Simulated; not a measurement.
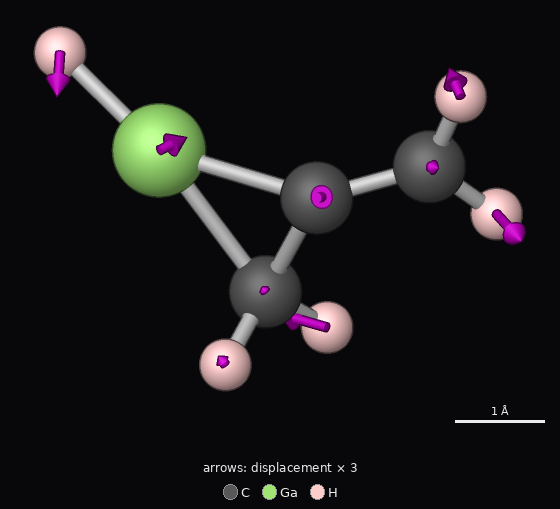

A relaxation of C$_{3}$H$_{5}$Ga. The starting structure is drawn; purple arrows show the displacements, 3 times their true length. The two geometries are superimposed by the best rigid fit.

Style: ball-and-stick. Shown at a tilt.

The start comes from GFN2-xTB.

Computed with an electronic-structure code, RKS PBE0-D4/def2-TZVP. Settings: force threshold 0.005 eV/Å; at most 150 steps.

> Which element moves most?

Hydrogen: up to 0.28 Å, against 0.14 Å for gallium.

> What did the optimiser do to the structure, and how much energy did it gain?

The energy falls by 0.276 eV in 10 accepted moves (13 points after the start). Largest force component: 1.9 eV/Å at the start, 0.0023 eV/Å at the end. The line search rejected the trial steps at points 3, 6, 12 of the run, counted from 0. The atom that moves furthest after the best rigid fit is an H atom (0.28 Å). Largest moves by element: H 0.28 Å, Ga 0.14 Å, C 0.13 Å. Among the contacts that change: Ga–H 1.615 → 1.538 Å, C–C 1.570 → 1.508 Å, C–Ga 1.962 → 1.902 Å, C–Ga 2.041 → 1.982 Å. Bond angles that change, for instance: Ga–C–H 142.8° → 132.2°, C–Ga–H 152.6° → 160.8°, C–C–C 124.1° → 132.2°. Cost: 71 s on 2 threads of Arm Neoverse V1 (shared host).
